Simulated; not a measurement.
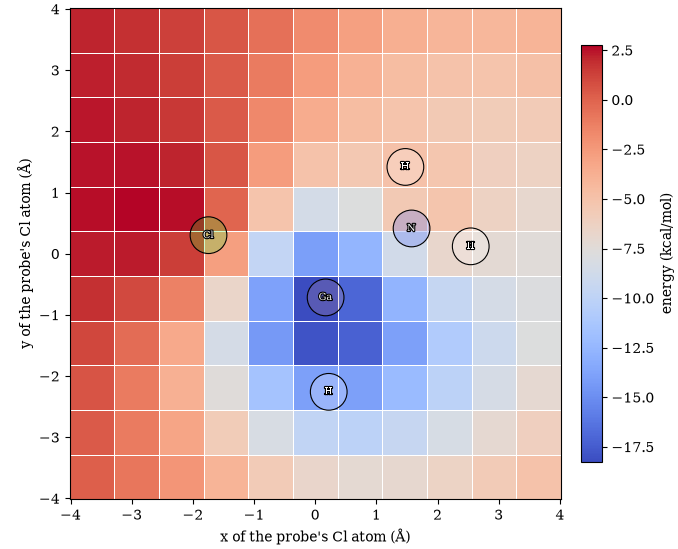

Energy landscape of ClGaH₃N (SMILES [NH2][GaH][Cl]) with the probe Cl-. 
- The probe is moved over a plane parallel to the molecule's main plane, 3.10 Å above it.
- Coordinates scanned: (1) x of the probe's Cl atom; (2) y of the probe's Cl atom.
- Nothing is relaxed (molecule and probe rigid).
- Grid: 11 × 11 points.
- Energies are in kcal/mol, from molecule and probe far apart, each relaxed in its own basis (no counterpoise correction).
- These are results of RKS PBE0-D4/def2-SVPD, not measurements.

In the figure: one coloured cell a grid point, labelled circles for the molecule's atoms, projected on the plane. 

**Describe this landscape.**

The lowest grid point is at x of the probe's Cl atom = 0.00 Å, y of the probe's Cl atom = −0.73 Å [nearest 1 Ga at 3.10 Å], −18.3 kcal/mol from molecule and probe far apart, each relaxed in its own basis (no counterpoise correction). The bottom of the well lies between grid points, at about x of the probe's Cl atom = 0.20 Å, y of the probe's Cl atom = −1.03 Å, about 0.62 kcal/mol lower on the interpolated surface. It is the only kind of minimum in the scanned range. The highest grid point, x of the probe's Cl atom = −2.92 Å, y of the probe's Cl atom = 0.73 Å [nearest 1 Cl at 3.34 Å], lies 21.1 kcal/mol above the lowest. Fitted over the points near the minimum, the curvatures are about 0.39 and 0.45 eV/Å² along the soft and the stiff direction.

The input of one point:

```yaml
crystal:
  periodic: [false, false, false]
  atoms:
    - { symbol: "N", position_ang: [1.574703, 0.412243, 0.0] }
    - { symbol: Ga, position_ang: [0.169696, -0.714844, 0.0] }
    - { symbol: Cl, position_ang: [-1.7444, 0.302601, 0.0] }
    - { symbol: H, position_ang: [1.473601, 1.417867, -0.000718] }
    - { symbol: H, position_ang: [2.541663, 0.120265, -0.000229] }
    - { symbol: H, position_ang: [0.220666, -2.258103, 0.000325] }
    - { symbol: Cl, position_ang: [0.0, -0.73, 3.1] }
total_charge: -1
basis:
  gaussian: { orbitals: def2-SVPD }
hamiltonian:
  xc: pbe0
  dispersion: d4
output:
  forces: true
```

Each point was launched as `dft run input.yaml --threads 1 --pin off --max-ram 2560MiB --backend cpu --events-out ev --progress --plain --runs-dir out`. Time for the 121 points that were run: 9.3 min on 1 thread of Intel(R) Xeon(R) 6975P-C (Granite Rapids), on a shared host.
